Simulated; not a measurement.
Run report: PtS₂, single-point calculation

The run: single-point calculation of PtS₂ (3 atoms in the cell). Method and program: DFT, r2SCAN, plane waves, PAW, no spin polarisation.

The structure was built on a prototype by a generator. The geometry comes from this level: r2scan-rvv10. It belongs to a series of runs on one base structure; here: scf.occupations = tetrahedron.

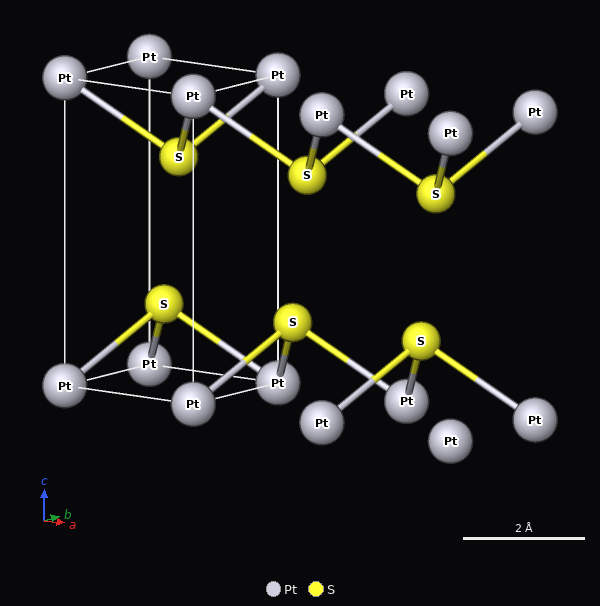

Figure 1. The structure (ball-and-stick view of the cell of the calculation, repeated 3 × 1 × 1, seen slightly off an axis). An atom can appear more than once, as a periodic image. Near neighbours in the periodic cell (some may lie outside the picture): Pt has 6 S at 2.39 Å; S has 3 Pt at 2.39 Å.

## Results in brief

- outcome: converged
- space group (tolerance 0.01 Å): P-3m1 (164)
- electrons treated: 30
- free energy: −14349.7462 eV
- Fermi energy: 10.359 eV
- gap on the k-point mesh: 0.99 eV
- pressure: 1.32 GPa
- largest force (length of the vector): 0.043 eV/Å
- hardware: 4 threads of Arm Neoverse V1, 112 GiB of memory available, shared host
- wall time: 1.4 s (CPU time 4.6 s)
- peak memory: 0.46 GiB

Settings chosen away from the usual ones: scf.occupations = tetrahedron. Spin–orbit coupling is left out, which matters for Pt.

## Input file
```yaml
crystal:
  lattice:
    - [3.5526415803, 0.0, 0.0]
    - [-1.7763207902, 3.0766778591, 0.0]
    - [0.0, 0.0, 5.122711045]
  atoms:
    - { symbol: Pt, position: [0.0, 0.0, 0.0] }
    - { symbol: S, position: [0.3333333333, 0.6666666667, 0.2392599773] }
    - { symbol: S, position: [0.6666666667, 0.3333333333, 0.7607400227] }
kpoints:
  mp_grid: { grid: [6, 6, 4] }
hamiltonian:
  xc: r2scan
scf:
  occupations: { method: tetrahedron }
  n_extra_bands: 4
output:
  forces: true
  stress: true
  eigenvalues: true
```

Launch command:
```bash
dft run input.yaml --threads 4 --pin off --max-ram 3686MiB --backend cpu --events-out ev --progress --plain --runs-dir out
```

## Log
```
Warning: output.forces, output.stress, relax.cell or npt_langevin: where a Kohn–Sham band that disperses or a degenerate level is filled in part under the method tetrahedron, the forces or the stress that this run publishes need not agree with its energy (scf.occupations.method in the input reference, under Limitations); prefer a smearing scheme for the forces or the stress
scf.n_extra_bands = 4 over 15 filled bands (N_el = 30.0): the run solves 19 bands
Engine: dft, aarch64-unknown-linux-gnu
Pseudopotentials: kind: paw
Pseudopotential: Pt, paw, valence charge 18, recommended cutoff 500 eV (meta_gga), Pt.paw
Pseudopotential: S, paw, valence charge 6, recommended cutoff 500 eV (meta_gga), S.paw
Functional definition: r2SCAN
  parameter k0 = 0.174
  parameter k1 = 0.065
  parameter a1 = 4.9479
  exchange = r2scan_x(k0 = k0, k1 = k1, a1 = a1)
  correlation = r2scan_c
Crystal: 3 atoms, lattice volume = 55.993 Å³
Basis set: ecut = 500 eV, 1459 PW (Γ), exchange–correlation on 108×108×160 points (64 copies of the dense FFT grid, shifted against one another)
Bands: 19, of which v1, the nominal top of the filled ones, is band 15 counted from 1 (14 counted from 0)
Symmetry: 12 space group operations
Space group: P-3m1 (ITA 164), of the structure as read, at distance tolerance 3.8e-5 Å
k-points: 24 of 144
Non-local potential: Pt, projectors of the file, l = 0: 3, l = 1: 2, l = 2: 2, l = 3: 1
Non-local potential: S, projectors of the file, l = 0: 2, l = 1: 2, l = 2: 2
PAW form: soft (Blöchl's): semilocal exchange-correlation on the pseudo side does not see the compensation charge
PAW frozen core: Pt, regenerated for the run's functional (the file was generated under x = pbe(κ = 0.804, μ = 0.2195149727645171), c = pbe(β = 0.06672455060314922))
PAW frozen core: S, regenerated for the run's functional (the file was generated under x = pbe(κ = 0.804, μ = 0.2195149727645171), c = pbe(β = 0.06672455060314922))
PAW one-centre angular grid: Pt, 590 points (default); XC on 160 Gauss nodes
PAW one-centre angular grid: S, 302 points (default); XC on 160 Gauss nodes
Initial density: superposition of atomic densities (neutral atoms: chi_scale 0, normalization atom), corrected by the library's trained network
Initial wavefunctions: pseudopotential atomic-orbital guess
Functional: x = r2scan, c = r2scan; τ floored in thin density (d = 2e-4 eV/Å³)
SCF iter   1: F=—  HF=-14349.711050 eV  |F-HF|=—  |Δ(HF+E_count)|=         —  Δρ=8.67e-3  dr2=3.85e-2  dr2_τ=8.50e-2  ethr=1.77e-3  ⟨swp⟩=6.0  Hψ=2474  notcnv=0
preconditioner: auto → Resta (q_TF=auto, 2.459 Å⁻¹)  ε∞=6.2  [insulator: Δε(μ)=0.888 eV  Ē_g=10.167 eV  n_scr=22 (ndim 8)  ℏωp=23.3 eV  f_vac=0.018  ε∞_Penn≈6.2]
SCF iter   2: F=—  HF=-14349.744921 eV  |F-HF|=—  |Δ(HF+E_count)|=   3.39e-2  Δρ=5.11e-3  dr2=5.38e-3  dr2_τ=2.34e-3  ethr=1.28e-4  ⟨swp⟩=2.2  Hψ=961  notcnv=0
SCF iter   3: F=—  HF=-14349.745700 eV  |F-HF|=—  |Δ(HF+E_count)|=   7.80e-4  Δρ=2.83e-3  dr2=1.47e-3  dr2_τ=1.01e-4  ethr=1.79e-5  ⟨swp⟩=2.0  Hψ=552  notcnv=0
SCF iter   4: F=—  HF=-14349.746164 eV  |F-HF|=—  |Δ(HF+E_count)|=   4.64e-4  Δρ=2.67e-4  dr2=2.49e-5  dr2_τ=2.26e-6  ethr=4.91e-6  ⟨swp⟩=3.0  Hψ=816  notcnv=0
SCF iter   5: F=—  HF=-14349.746172 eV  |F-HF|=—  |Δ(HF+E_count)|=   7.83e-6  Δρ=6.01e-5  dr2=2.24e-6  dr2_τ=2.28e-7  ethr=8.29e-8  ⟨swp⟩=2.2  Hψ=797  notcnv=0
SCF iter   6: F=-14349.746173 eV  HF=-14349.746173 eV  |F-HF|=4.85e-8  |Δ(HF+E_count)|=   8.24e-7  Δρ=1.18e-5  dr2=7.08e-8  dr2_τ=5.12e-9  ethr=3.33e-10  ⟨swp⟩=3.1  Hψ=2079  notcnv=0
SCF 1 converged in 6 iterations: F = -14349.746173 eV  dr2 = 7.08e-8
  greatest PAW one-centre occupation: 1.000 electrons in one spin orbital (limit 2), on the Pt atom at site 0 (counted from 0), in its partial waves of l = 0
SCF converged after 6 iterations
Stability not checked: this state was not tested for a lower state beside it, because cold or Methfessel-Paxton smearing, or corrected tetrahedra, fill the levels in a way that the test cannot read (fill_not_monotonic; see scf.lower_state_search)
Free energy (F): -14349.746173 eV
Harris-Foulkes:  -14349.746173 eV  (|F-HF|=4.85e-8)
Internal energy: -14349.746173 eV  (E = F + TS)
E sigma→0 (E₀):  -14349.746173 eV
Fermi energy:    10.358662 eV
--- Per-component energies (eV) ---
  E_band       = -351.115003
  E_kinetic    = 849.654852
  E_local      = -3113.584167  (includes V_loc(G=0)·N_el)
  E_nonlocal   = 256.733430
  E_hartree    = 1229.482546
  E_xc         = -433.495517
  E_vxc        = -526.541216  (∫ρ·V_xc dr)
  E_paw        = -10697.902031  (= ΣΔE_a)
  E_vpaw       = -306.781694  (= ΣTr[D̂ρ^β])
  E_aug_tail   = 0.000159  (compensation charges beyond the density's cutoff)
  E_vtau       = 30.438326  (kinetic-family band-sum trace: ∫τ·v_τ [+ j·A + Jᵃ·Aᵃ] dr)
  E_ewald      = -2440.184416
  E_core_change = -0.451028  (= ΣΔE_core)
  E_smearing   = -0.000000  (= −TS)
  E_closure    = 0.000000  (closes the sum)
  Σ components = -14349.746173   (vs F -14349.746173, Δ=0.00e0)
--- Forces (eV/Å), atoms counted from 1 ---
  atom   1  Pt     0.00000000     0.00000000     0.00000000
  atom   2  S      0.00000000     0.00000000    -0.04338464
  atom   3  S     -0.00000000    -0.00000000     0.04338464
  max |Σ_I F_I| component: 1.39e-17 eV/Å
--- Stress (GPa, compression-positive) ---
        1.286600      -0.000000       0.000000
       -0.000000       1.286600       0.000000
        0.000000       0.000000       1.391907
  P = ⅓ Tr σ = 1.3217 GPa (13.217 kbar)
--- Band table (eV; the first three rows and the last of 24) ---
  k-point 0: bands = ["-91.1524", "-44.7599", "-44.7599", "-44.6629", "-5.4165", "-2.4936", "3.3213", "3.6553", "3.6553", "6.4414", "6.4414", "8.2775", "9.2772", "9.2772", "10.3587", "12.6584", "12.6584", "15.5654", "16.4068"]
  k-point 1: bands = ["-91.1524", "-44.7599", "-44.7599", "-44.6629", "-5.2564", "-2.8759", "3.6683", "3.6683", "3.9347", "6.4302", "6.4302", "8.1135", "9.1551", "9.1551", "9.7346", "12.9203", "12.9203", "15.8773", "17.2485"]
  k-point 2: bands = ["-91.1524", "-44.7599", "-44.7599", "-44.6629", "-5.0477", "-3.2795", "3.6814", "3.6814", "4.6687", "6.4196", "6.4196", "7.7204", "9.0420", "9.0420", "9.2627", "13.1923", "13.1923", "16.3811", "17.9883"]
  k-point 23: bands = ["-91.1518", "-44.7765", "-44.7765", "-44.6593", "-3.2240", "-3.2240", "3.9520", "3.9520", "4.0639", "5.9880", "5.9880", "6.6162", "6.8525", "8.3823", "8.3823", "12.6373", "12.6373", "17.8081", "18.7885"]
```

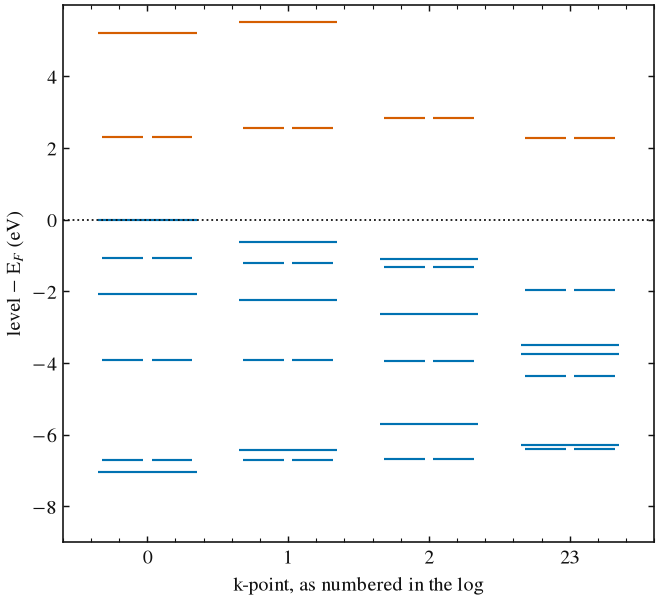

Figure 2. Kohn–Sham levels near the Fermi level (dotted) at the few k-points that the log prints; levels within 0.02 eV of each other stand side by side. Among these points the highest filled and lowest empty levels are 2.28 eV apart; the gap on the full mesh, 0.99 eV, has an edge at a point that isn't printed.
